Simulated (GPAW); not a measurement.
# H₂ in line between two Li chains: one junction, four ways to compute it

The conductance of H₂ in line between two Li chains at zero bias, for electrons of each energy, on one geometry (GPAW), by PBE and DZP basis; PBE and SZP basis; PBE and SZ basis; LDA and DZP basis. SZ, SZP and DZP are atomic-orbital bases of growing size. The atoms stand where they were built, without relaxation. Both spins are treated alike.

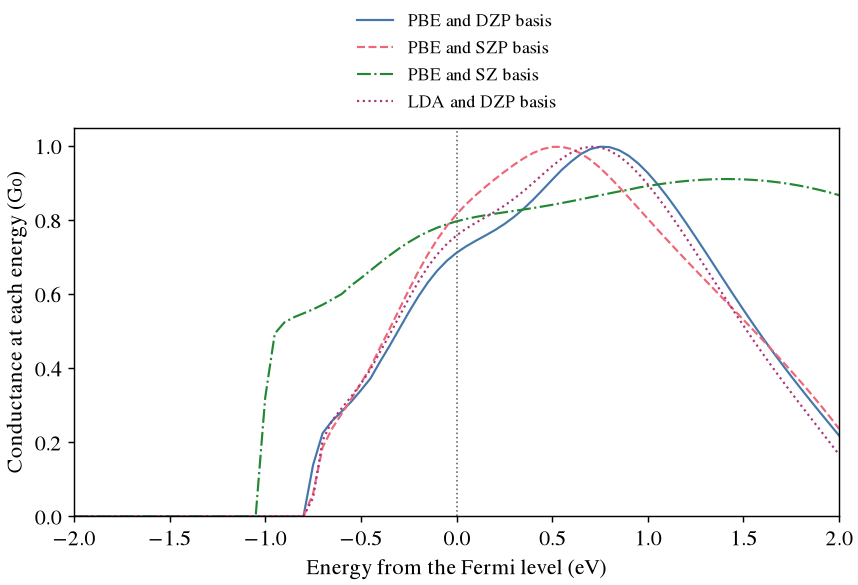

| run | conductance at the Fermi level (G₀ = 2e²/h) |
| --- | --- |
| PBE and DZP basis | 0.712 |
| PBE and SZP basis | 0.815 |
| PBE and SZ basis | 0.797 |
| LDA and DZP basis | 0.758 |

At the Fermi level the conductances lie within 15 % of each other. Over the whole window the curves differ from the first one by 0.07, 0.27 and 0.03 (root mean square). The largest difference from the first one anywhere in the window is 0.65 G₀.

Wall times in the study that this comes from, which may hold more runs than are used here (GPAW, transmission, Li5H, 12 atoms, k-mesh 1×1×3, transverse mesh 1×1), all on 1 thread of Arm Neoverse V2, shared host:

| level | basis | wall time |
| --- | --- | --- |
| PBE, LCAO | dzp | 20 s |
| PBE, LCAO | szp(dzp) | 18 s |
| PBE, LCAO | sz(dzp) | 14 s |
| LDA, LCAO | dzp | 15 s |
